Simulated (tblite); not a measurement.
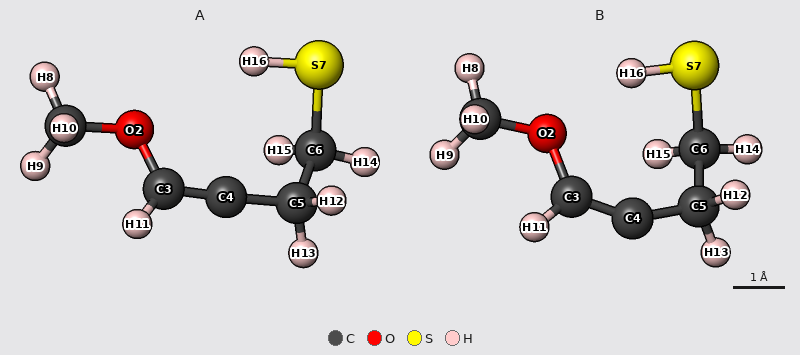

Two geometries of C$_{5}$H$_{9}$OS (multiplicity 2), drawn at one scale. One is the start of a relaxation, the other its converged end. The picture is a ball-and-stick view, seen from a free direction.

Level of theory: tblite 0.8.0, GFN2-xTB geometry optimisation, gas phase. 

Which geometry has the lower energy?

Structure B is the relaxed one. The energy falls by 0.327 eV in 69 geometry steps. The largest move after the best rigid fit is that of an H atom, 0.56 Å. By element the largest moves are H 0.56 Å, S 0.51 Å, C 0.48 Å, O 0.27 Å. Some distances before and after: C–O 1.346 → 1.402 Å, C–O 1.433 → 1.405 Å, C–C 1.475 → 1.448 Å, C–C 1.520 → 1.547 Å. Bond angles that change, for instance: C–C–C 176.8° → 147.8°, O–C–C 116.7° → 124.8°, O–C–H 119.5° → 113.6°.

Timing: the GFN2-xTB geometry optimisation behind this (16 atoms in its input) took 0.4 s on one thread of Arm Neoverse V1, with a peak memory of 0.17 GiB. The host was shared, so the time is rough.
